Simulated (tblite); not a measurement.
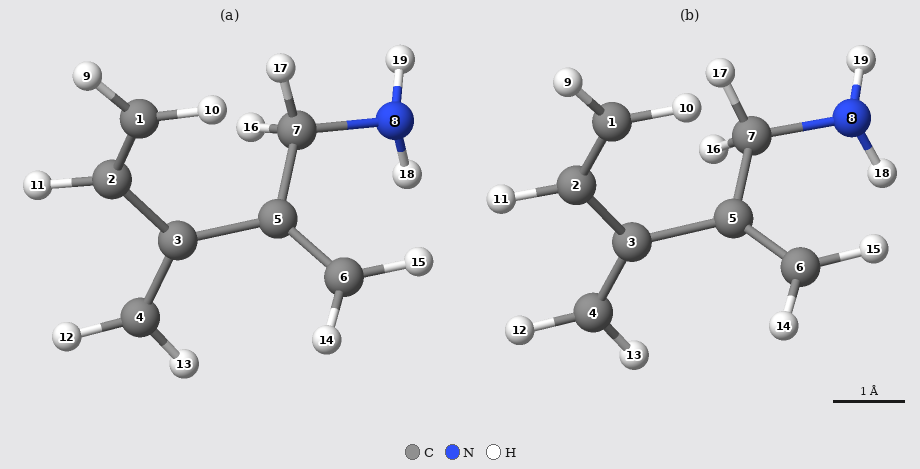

The structure of C₇H₁₁N before (left) and after (right) a relaxation, at one scale.

A ball-and-stick model, seen at a tilt.

All numbers below come from GFN2-xTB geometry optimisation, gas phase (tblite). 

> What changed between the two?

After 120 geometry steps the energy has fallen by 0.163 eV. The largest move after the best rigid fit is that of H17, 0.42 Å. By element the largest moves are H 0.42 Å, C 0.20 Å, N 0.16 Å. Some distances before and after: C7–H16 1.084 → 1.107 Å, C3–C4 1.355 → 1.333 Å, C3–C5 1.465 → 1.486 Å, C7–N8 1.472 → 1.452 Å. Among the angles between lasting bonds that change: C2–C3–C5 124.2° → 117.8°, N8–C7–H16 107.9° → 113.4°, C2–C3–C4 116.6° → 121.3°. Cost: 0.72 s on 1 thread of Arm Neoverse V1 (shared host).
